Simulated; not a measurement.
# TaC/BP/TaC, plane by plane

A film of BP between TaC on both sides, with empty space beyond the electrodes. The picture shows the structure after relaxing the atoms with PBE.

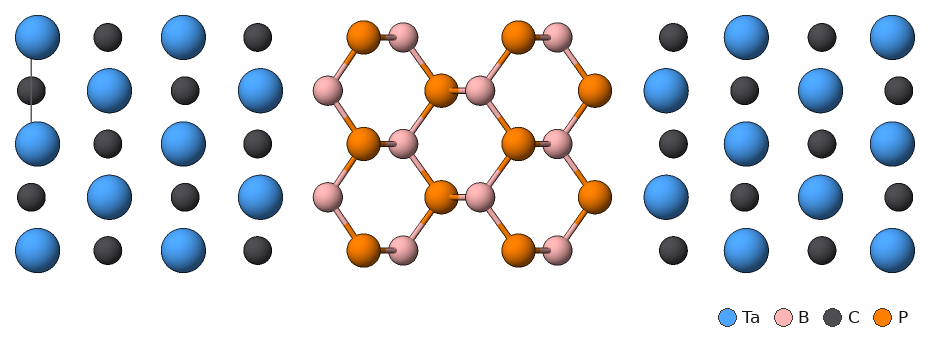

BP has the zinc-blende structure here. Left to right the picture shows four planes of TaC, eight planes that each hold B or P, and four planes of TaC. From its first to its last plane the BP film measures 7.94 Å. Next to it the electrodes' nearest planes stand 2.04 Å away on the left and 2.22 Å on the right. To share one net in the plane, the materials are stretched (+) or compressed (−) along the interface: BP by −1.5 %.

| plane | atoms | distance to the next (Å) |
| --- | --- | --- |
| 1 | 1 C and 1 Ta | 2.21 |
| 2 | 1 C and 1 Ta | 2.25 |
| 3 | 1 C and 1 Ta | 2.22 |
| 4 | 1 C and 1 Ta | 2.04 |
| 5 | 1 B | 1.07 |
| 6 | 1 P | 1.18 |
| 7 | 1 B | 1.14 |
| 8 | 1 P | 1.15 |
| 9 | 1 B | 1.14 |
| 10 | 1 P | 1.16 |
| 11 | 1 B | 1.12 |
| 12 | 1 P | 2.22 |
| 13 | 1 C and 1 Ta | 2.25 |
| 14 | 1 C and 1 Ta | 2.25 |
| 15 | 1 C and 1 Ta | 2.21 |
| 16 | 1 C and 1 Ta |  |

The run (relaxation of atoms, PBE, Ta2BPC2, 24 atoms, k-mesh 8×8×1, cutoff 420 eV) took 2.4 min on 4 threads of Arm Neoverse V2, shared host.
